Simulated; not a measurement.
**Mo3N4: vibrations against volume**

The task, for Mo3N4: relax to small forces and stress and derive Grüneisen parameters.

Computed with an electronic-structure code (DFT PBEsol, scalar-relativistic, plane waves, PAW, unless a step's input says otherwise).

**1. The system as given**

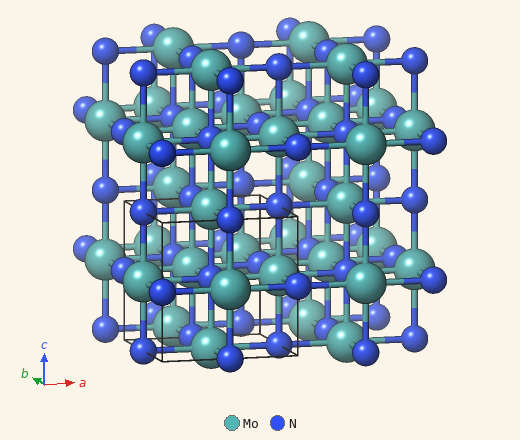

Start, viewed slightly off an axis; molybdenum teal, nitrogen blue. 2×2×2 cells are drawn. Atoms on the faces are drawn again on the opposite ones.

As a file:

```cif
data_structure
_symmetry_space_group_name_H-M 'Pm-3m'
_symmetry_Int_Tables_number 221
_cell_length_a 4.1644
_cell_length_b 4.1644
_cell_length_c 4.1644
_cell_angle_alpha 90.000
_cell_angle_beta 90.000
_cell_angle_gamma 90.000
_cell_volume 72.22
loop_
_atom_site_label
_atom_site_type_symbol
_atom_site_symmetry_multiplicity
_atom_site_Wyckoff_symbol
_atom_site_fract_x
_atom_site_fract_y
_atom_site_fract_z
_atom_site_occupancy
Mo1 Mo 3 c 0.50000 0.50000 0.00000 1
N1 N 1 b 0.50000 0.50000 0.50000 1
N2 N 3 d 0.50000 0.00000 0.00000 1
```

The cell was made up by rule, so the compound may not exist in this form.

This cell was relaxed beforehand with the same method: volume 10.32 Å³/atom, gap on the mesh none (metal).

The cell was built by a swap of W by Mo in W3N4; it need not be the stable form of this composition.

**2. Relaxing to 0.001 eV/Å, with the smearing for a metal**

Response functions are second derivatives at a minimum, so forces and stress are first brought close to zero on the mesh and occupations that the response runs use.

Contents of input.yaml:

```yaml
crystal:
  lattice:
    - [4.1644377362, 0.0, 0.0]
    - [0.0, 4.1644377362, 0.0]
    - [0.0, 0.0, 4.1644377362]
  atoms:
    - { symbol: Mo, position: [0.5, 0.5, 0.0] }
    - { symbol: Mo, position: [0.0, 0.5, 0.5] }
    - { symbol: Mo, position: [0.5, 0.0, 0.5] }
    - { symbol: "N", position: [0.5, 0.5, 0.5] }
    - { symbol: "N", position: [0.5, 0.0, 0.0] }
    - { symbol: "N", position: [0.0, 0.5, 0.0] }
    - { symbol: "N", position: [0.0, 0.0, 0.5] }
basis:
  ecutwfc: 420
kpoints:
  mp_grid: { grid: [8, 8, 8] }
hamiltonian:
  xc: pbesol
scf:
  occupations: { method: fermi_dirac, width: 0.15 }
output:
  forces: true
  stress: true
  eigenvalues: true
relax:
  adjacent_minimum: "off"
  f_tol: 0.001
  max_steps: 60
  cell: { stress_tol: 0.01 }
```

Command:

```console
$ dft run input.yaml --threads 2 --pin off --max-ram 6144MiB --backend cpu --events-out ev --progress --plain --runs-dir out
```

Output, cut to the lines that bear on the results:

```text
Warning: RAYON_NUM_THREADS=2 ignored (pool sized by the plan → 2); use --threads N
band count auto-derived: 39 (N_el = 62.0; filled up to band 31; 38 by the electrons, moments and atoms)
[...]
Pseudopotentials: kind: paw
Pseudopotential: Mo, paw, valence charge 14, recommended cutoff 420 eV (normal), Mo.paw
Pseudopotential: N, paw, valence charge 5, recommended cutoff 420 eV (normal), N.paw
Functional definition: PBEsol
[...]
Crystal: 7 atoms, lattice volume = 72.222 Å³
Basis set: ecut = 420 eV, 1365 PW (Γ), exchange–correlation on 60×60×60 points (8 copies of the dense FFT grid, shifted against one another)
Bands: 39, of which v1, the nominal top of the filled ones, is band 31 counted from 1 (30 counted from 0)
Symmetry: 48 space group operations
Space group: Pm-3m (ITA 221), of the structure as read, at distance tolerance 4.2e-5 Å
k-points: 35 of 512
[...]
SCF iter   1: F=—  HF=-16208.656649 eV  |F-HF|=—  |Δ(HF+E_count)|=         —  Δρ=1.56e-2  dr2=1.82e-1  ethr=1.77e-3  ⟨swp⟩=6.3  Hψ=5471  notcnv=0
[...]
relax step   1: F+E_penalty+E_count = -16208.62294482 eV  Δ(F+E_penalty+E_count) = +0.000e0 eV  max|allowed force component| = 4.624e-29 eV/Å  Δτ_max = 0.0000 Å  P = +0.319 GPa  Ω = 72.222 Å³  (6 SCF iters, dr2 threshold 1.00e-7 eV, accepted)
[...]
  atom   2  Mo    -0.00000000     0.00000000    -0.00000000
  atom   3  Mo     0.00000000     0.00000000    -0.00000000
  atom   4  N     -0.00000000     0.00000000    -0.00000000
  atom   5  N     -0.00000000    -0.00000000    -0.00000000
  atom   6  N     -0.00000000    -0.00000000    -0.00000000
  atom   7  N      0.00000000    -0.00000000    -0.00000000
[...]
--- Stress (GPa, compression-positive) ---
        0.003614       0.000000      -0.000000
        0.000000       0.003614      -0.000000
       -0.000000      -0.000000       0.003614
  P = ⅓ Tr σ = 0.0036 GPa (0.036 kbar)
--- Band table (eV; the first three rows and the last of 35) ---
[...]
--- Relaxed structure (3 steps of the walk, 3 accepted, 1 SCFs on fresh bases) ---
  F+E_penalty+E_count = -16208.62301774 eV   max|allowed force component| = 9.887e-29 eV/Å   (the final SCF, on the basis selected at the relaxed cell)
  cell:  # Å, volume = 72.2884 Å³
    - [4.165714597445417, 5.296307347064899e-34, 1.6049416203226965e-35]
    - [5.296307347064899e-34, 4.165714597445417, 0.0]
    - [0.0, 0.0, 4.165714597445417]
  atoms:
    - { symbol: Mo, position: [0.49999999999999994, 0.49999999999999994, -6.720705771477218e-40] }
    - { symbol: Mo, position: [-6.720705779879054e-39, 0.49999999999999994, 0.49999999999999994] }
    - { symbol: Mo, position: [0.49999999999999994, -7.39277634582455e-39, 0.49999999999999994] }
    - { symbol: N, position: [0.49999999999999994, 0.49999999999999994, 0.49999999999999994] }
    - { symbol: N, position: [0.49999999999999994, 2.0162117377569038e-39, 2.1506258465236467e-39] }
    - { symbol: N, position: [4.570079917433748e-39, 0.49999999999999994, -6.72070577148057e-40] }
    - { symbol: N, position: [4.5700799174463266e-39, -1.7473834949642363e-39, 0.49999999999999994] }
```

It took 10 s on 2 threads of Arm Neoverse V2, shared host; peak memory 0.39 GiB.

The steps of the relaxation:

```
step  energy from step 1 (eV/cell)  largest force component (eV/Å)  pressure (GPa)  volume (Å³)
   1                        0.0000                          0.0000            0.32        72.22
   2                        0.0002                          0.0000           -0.04        72.30
   3                        0.0001                          0.0000            0.00        72.29
   4                       -0.0001                          0.0000            0.00        72.29
```

Step 1 is the start. Step 4 repeats the geometry before it on a plane-wave basis chosen anew for that cell, so its energy need not be comparable with the rows above.

|  | before | after | change |
| --- | --- | --- | --- |
| a (Å) | 4.164 | 4.166 | 0.0 % |
| b (Å) | 4.164 | 4.166 | 0.0 % |
| c (Å) | 4.164 | 4.166 | 0.0 % |
| volume (Å³/atom) | 10.32 | 10.33 | +0.1 % |
| shortest distance (Å) | 2.082 | 2.083 | 0.0 % |
| space group (0.01 Å) | Pm-3m | Pm-3m | same |

Forces and stress were held to the start's 48 operations: a distortion of lower symmetry was not tested.

**3. Phonons at Γ, at rest**

input.yaml: that of step 2 with these lines changed.

```diff
@@ -2,5 +2,5 @@
   lattice:
-    - [4.1644377362, 0.0, 0.0]
-    - [0.0, 4.1644377362, 0.0]
-    - [0.0, 0.0, 4.1644377362]
+    - [4.1657145974, 0.0, 0.0]
+    - [0.0, 4.1657145974, 0.0]
+    - [0.0, 0.0, 4.1657145974]
   atoms:
@@ -22,9 +22,5 @@
 output:
-  forces: true
-  stress: true
   eigenvalues: true
-relax:
-  adjacent_minimum: "off"
-  f_tol: 0.001
-  max_steps: 60
-  cell: { stress_tol: 0.01 }
+phonons:
+  method: dfpt
+  eigenvectors: true
```

Command:

```console
$ dft run input.yaml --threads 2 --pin off --max-ram 6144MiB --backend cpu --events-out ev --progress --plain --runs-dir out
```

Output, cut to the lines that bear on the results:

```text
Warning: RAYON_NUM_THREADS=2 ignored (pool sized by the plan → 2); use --threads N
band count auto-derived: 39 (N_el = 62.0; filled up to band 31; 38 by the electrons, moments and atoms)
zone centre: on kpoints.mp_grid the ground state, and the responses unless they are solved on pairs of k-points, stand on 125 of the mesh's 512 k-points, reduced under 8 symmetry operations, with k and −k counted as one. Each operation leaves every solved displacement unchanged or reverses it
[...]
[... 4 set-up lines as earlier in the session ...]
[...]
Crystal: 7 atoms, lattice volume = 72.288 Å³
Basis set: ecut = 420 eV, 1365 PW (Γ), exchange–correlation on 60×60×60 points (8 copies of the dense FFT grid, shifted against one another)
[...]
SCF converged after 8 iterations
Free energy (F): -16208.623018 eV
[...]
E sigma→0 (E₀):  -16208.487016 eV
Entropy (-TS):   -0.272004 eV (-38.858 meV/atom)
Fermi energy:    17.869327 eV
[...]
--- Band table (eV; the first three rows and the last of 125) ---
[...]
--- Phonons (Γ-DFPT): 5 representative perturbations + reference, on 125 of 512 k-points (Σ response iterations 17) ---
  k mesh reduced under 8 symmetry operations, with k and −k counted as one. Each operation leaves every solved displacement unchanged or reverses it
  ASR residual: 2.822e-3 → 0.000e0 eV/Å²; symmetrization residual: 1.935e-6 eV/Å²
  ASR residual per site (eV/Å²): 2.82e-3 2.82e-3 2.82e-3 2.48e-4 4.84e-4 4.84e-4 4.84e-4
  Γ frequencies (cm⁻¹): -298.07 -298.07 -298.07 -86.51 -86.51 -86.51 0.00 0.00 0.00 303.09 303.09 303.09 410.94 410.94 410.94 425.44 425.44 425.44 487.16 487.16 487.16
  non-analytic LO–TO correction: not included (Born effective charges unavailable; polar crystals: no LO–TO splitting at Γ)
```

Wall time 1.8 min (2 threads of Arm Neoverse V2, shared host); peak memory 1.3 GiB.

The optical modes at Γ, the three translations left out (i: imaginary):

| cm⁻¹ | THz | modes |
| --- | --- | --- |
| 298i | 8.94i | 3 |
| 87i | 2.59i | 3 |
| 303 | 9.09 | 3 |
| 411 | 12.32 | 3 |
| 425 | 12.75 | 3 |
| 487 | 14.60 | 3 |

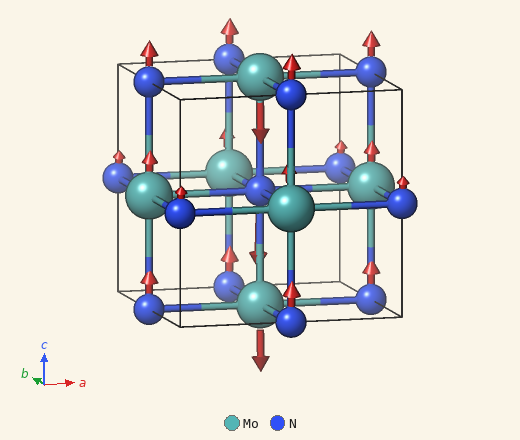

Displacements in the most unstable mode (298i cm⁻¹), as red arrows in proportion to each atom's move. It is one member of a degenerate level, so its direction within the level is arbitrary.

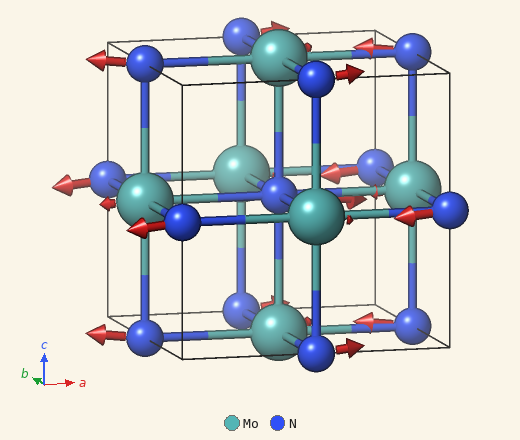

Displacements in the highest mode (487 cm⁻¹), as red arrows in proportion to each atom's move. It is one member of a degenerate level, so its direction within the level is arbitrary.

**4. The cell at 0.98 of its volume**

input.yaml: that of step 3 with these lines changed.

```diff
@@ -2,5 +2,5 @@
   lattice:
-    - [4.1657145974, 0.0, 0.0]
-    - [0.0, 4.1657145974, 0.0]
-    - [0.0, 0.0, 4.1657145974]
+    - [4.1377559389, 0.0, 0.0]
+    - [0.0, 4.1377559389, 0.0]
+    - [0.0, 0.0, 4.1377559389]
   atoms:
@@ -22,5 +22,4 @@
 output:
+  forces: true
+  stress: true
   eigenvalues: true
-phonons:
-  method: dfpt
-  eigenvectors: true
```

Command:

```console
$ dft run input.yaml --threads 2 --pin off --max-ram 6144MiB --backend cpu --events-out ev --progress --plain --runs-dir out
```

Output, cut to the lines that bear on the results:

```text
Warning: RAYON_NUM_THREADS=2 ignored (pool sized by the plan → 2); use --threads N
band count auto-derived: 39 (N_el = 62.0; filled up to band 31; 38 by the electrons, moments and atoms)
[...]
[... 4 set-up lines as earlier in the session ...]
[...]
Crystal: 7 atoms, lattice volume = 70.843 Å³
Basis set: ecut = 420 eV, 1357 PW (Γ), exchange–correlation on 60×60×60 points (8 copies of the dense FFT grid, shifted against one another)
Bands: 39, of which v1, the nominal top of the filled ones, is band 31 counted from 1 (30 counted from 0)
[... 1 set-up line as earlier in the session ...]
Space group: Pm-3m (ITA 221), of the structure as read, at distance tolerance 4.1e-5 Å
k-points: 35 of 512
[...]
SCF iter   6: F=-16208.590765 eV  HF=-16208.590765 eV  |F-HF|=6.91e-11  |Δ(HF+E_count)|=   3.50e-8  Δρ=2.30e-6  dr2=2.51e-9  ethr=9.56e-11  ⟨swp⟩=2.7  Hψ=4821  notcnv=0
[...]
SCF converged after 6 iterations
Free energy (F): -16208.590765 eV
[...]
E sigma→0 (E₀):  -16208.458392 eV
Entropy (-TS):   -0.264746 eV (-37.821 meV/atom)
Fermi energy:    18.330987 eV
[...]
--- Forces (eV/Å), atoms counted from 1 ---
  atom   1  Mo     0.00000000    -0.00000000    -0.00000000
  atom   2  Mo     0.00000000    -0.00000000    -0.00000000
  atom   3  Mo     0.00000000    -0.00000000     0.00000000
  atom   4  N      0.00000000    -0.00000000     0.00000000
  atom   5  N     -0.00000000    -0.00000000    -0.00000000
  atom   6  N      0.00000000    -0.00000000     0.00000000
  atom   7  N      0.00000000    -0.00000000    -0.00000000
[...]
--- Stress (GPa, compression-positive) ---
        7.234085      -0.000000      -0.000000
       -0.000000       7.234085       0.000000
       -0.000000       0.000000       7.234085
  P = ⅓ Tr σ = 7.2341 GPa (72.341 kbar)
--- Band table (eV; the first three rows and the last of 35) ---
[...]
```

Run time: 2.8 s. Hardware: 2 threads of Arm Neoverse V2, shared host; peak memory 0.37 GiB.

**5. Phonons at Γ at 0.98 V**

input.yaml: that of step 4 with these lines changed.

```diff
@@ -22,4 +22,5 @@
 output:
-  forces: true
-  stress: true
   eigenvalues: true
+phonons:
+  method: dfpt
+  eigenvectors: true
```

Command:

```console
$ dft run input.yaml --threads 2 --pin off --max-ram 6144MiB --backend cpu --events-out ev --progress --plain --runs-dir out
```

Output, cut to the lines that bear on the results:

```text
Warning: RAYON_NUM_THREADS=2 ignored (pool sized by the plan → 2); use --threads N
band count auto-derived: 39 (N_el = 62.0; filled up to band 31; 38 by the electrons, moments and atoms)
zone centre: on kpoints.mp_grid the ground state, and the responses unless they are solved on pairs of k-points, stand on 125 of the mesh's 512 k-points, reduced under 8 symmetry operations, with k and −k counted as one. Each operation leaves every solved displacement unchanged or reverses it
[...]
[... 4 set-up lines as earlier in the session ...]
[...]
Crystal: 7 atoms, lattice volume = 70.843 Å³
Basis set: ecut = 420 eV, 1357 PW (Γ), exchange–correlation on 60×60×60 points (8 copies of the dense FFT grid, shifted against one another)
[...]
SCF converged after 8 iterations
Free energy (F): -16208.590765 eV
[...]
E sigma→0 (E₀):  -16208.458392 eV
Entropy (-TS):   -0.264746 eV (-37.821 meV/atom)
Fermi energy:    18.330970 eV
[...]
--- Band table (eV; the first three rows and the last of 125) ---
[...]
--- Phonons (Γ-DFPT): 5 representative perturbations + reference, on 125 of 512 k-points (Σ response iterations 16) ---
  k mesh reduced under 8 symmetry operations, with k and −k counted as one. Each operation leaves every solved displacement unchanged or reverses it
  ASR residual: 2.593e-3 → 0.000e0 eV/Å²; symmetrization residual: 1.584e-6 eV/Å²
  ASR residual per site (eV/Å²): 2.59e-3 2.59e-3 2.59e-3 2.93e-4 4.20e-4 4.20e-4 4.20e-4
  Γ frequencies (cm⁻¹): -305.11 -305.11 -305.11 -88.84 -88.84 -88.84 0.00 0.00 0.00 332.07 332.07 332.07 436.21 436.21 436.21 445.54 445.54 445.54 516.45 516.45 516.45
  non-analytic LO–TO correction: not included (Born effective charges unavailable; polar crystals: no LO–TO splitting at Γ)
```

Wall time 1.8 min (2 threads of Arm Neoverse V2, shared host); peak memory 1.3 GiB.

The optical modes at Γ, the three translations left out (i: imaginary):

| cm⁻¹ | meV | modes |
| --- | --- | --- |
| 305i | 37.8i | 3 |
| 89i | 11.0i | 3 |
| 332 | 41.2 | 3 |
| 436 | 54.1 | 3 |
| 446 | 55.2 | 3 |
| 516 | 64.0 | 3 |

**6. The cell at 1.02 of its volume**

input.yaml: that of step 5 with these lines changed.

```diff
@@ -2,5 +2,5 @@
   lattice:
-    - [4.1377559389, 0.0, 0.0]
-    - [0.0, 4.1377559389, 0.0]
-    - [0.0, 0.0, 4.1377559389]
+    - [4.1933029153, 0.0, 0.0]
+    - [0.0, 4.1933029153, 0.0]
+    - [0.0, 0.0, 4.1933029153]
   atoms:
@@ -22,5 +22,4 @@
 output:
+  forces: true
+  stress: true
   eigenvalues: true
-phonons:
-  method: dfpt
-  eigenvectors: true
```

Command:

```console
$ dft run input.yaml --threads 2 --pin off --max-ram 6144MiB --backend cpu --events-out ev --progress --plain --runs-dir out
```

Output, cut to the lines that bear on the results:

```text
Warning: RAYON_NUM_THREADS=2 ignored (pool sized by the plan → 2); use --threads N
band count auto-derived: 39 (N_el = 62.0; filled up to band 31; 38 by the electrons, moments and atoms)
[...]
[... 4 set-up lines as earlier in the session ...]
[...]
Crystal: 7 atoms, lattice volume = 73.734 Å³
Basis set: ecut = 420 eV, 1419 PW (Γ), exchange–correlation on 60×60×60 points (8 copies of the dense FFT grid, shifted against one another)
Bands: 39, of which v1, the nominal top of the filled ones, is band 31 counted from 1 (30 counted from 0)
[... 2 set-up lines as earlier in the session ...]
k-points: 35 of 512
[...]
SCF iter   6: F=-16208.593107 eV  HF=-16208.593107 eV  |F-HF|=3.49e-10  |Δ(HF+E_count)|=   5.04e-8  Δρ=2.41e-6  dr2=2.93e-9  ethr=1.27e-10  ⟨swp⟩=2.7  Hψ=4798  notcnv=0
[...]
SCF converged after 6 iterations
Free energy (F): -16208.593107 eV
[...]
E sigma→0 (E₀):  -16208.453386 eV
Entropy (-TS):   -0.279440 eV (-39.920 meV/atom)
Fermi energy:    17.424126 eV
[...]
--- Forces (eV/Å), atoms counted from 1 ---
  atom   1  Mo     0.00000000    -0.00000000    -0.00000000
  atom   2  Mo     0.00000000    -0.00000000     0.00000000
  atom   3  Mo     0.00000000    -0.00000000     0.00000000
  atom   4  N      0.00000000    -0.00000000     0.00000000
  atom   5  N      0.00000000    -0.00000000    -0.00000000
  atom   6  N      0.00000000     0.00000000     0.00000000
  atom   7  N      0.00000000    -0.00000000     0.00000000
[...]
--- Stress (GPa, compression-positive) ---
       -6.476063       0.000000      -0.000000
        0.000000      -6.476063       0.000000
       -0.000000       0.000000      -6.476063
  P = ⅓ Tr σ = -6.4761 GPa (-64.761 kbar)
--- Band table (eV; the first three rows and the last of 35) ---
[...]
```

It took 3 s on 2 threads of Arm Neoverse V2, shared host; peak memory 0.37 GiB.

[end of part 1 of 2]
